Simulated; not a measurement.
# Neighbours in ZnCdSe₂, shell by shell

ZnCdSe₂ (space group P4̄m2, No. 115), with a = 4.070 Å and c = 5.843 Å. Cell and atoms were relaxed with LDA.

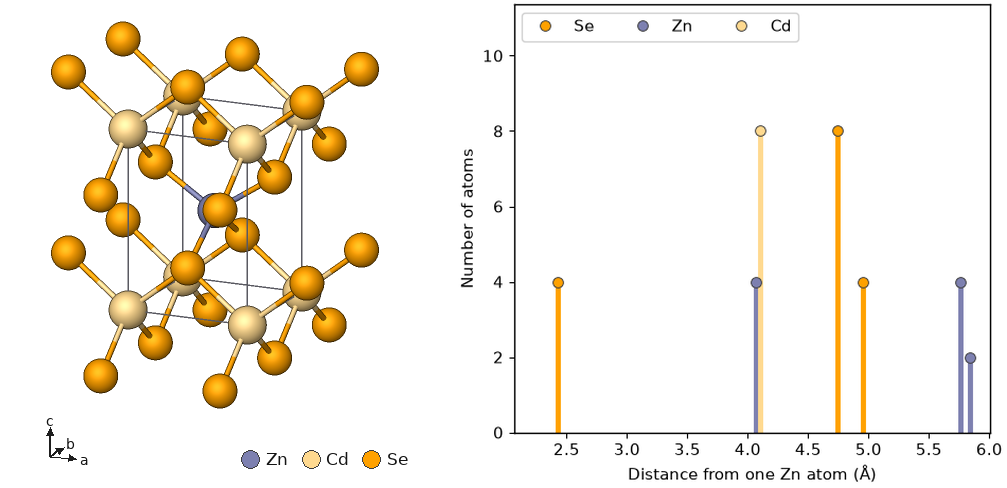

Counting outward from one Zn, the atoms come in shells: 4 Se at 2.43 Å, 4 Zn at 4.07 Å, 8 Cd at 4.10 Å and 8 Se at 4.74 Å. These are the distances at which a pair distribution function of the crystal peaks. The nearest other Zn atoms lie 4.07 Å away, 1.68 times as far as the first shell.

| distance (Å) | element | atoms |
| --- | --- | --- |
| 2.428 | Se | 4 |
| 4.070 | Zn | 4 |
| 4.101 | Cd | 8 |
| 4.740 | Se | 8 |
| 4.956 | Se | 4 |
| 5.756 | Zn | 4 |
| 5.843 | Zn | 2 |

The structure was constructed for the calculation and doesn't come from an experiment.

The run (cell relaxation, LDA, ZnCdSe2, 8 atoms, k-mesh 6×6×6, cutoff 420 eV) took 56 s on 8 threads of Intel Xeon at 2.70GHz, shared host.
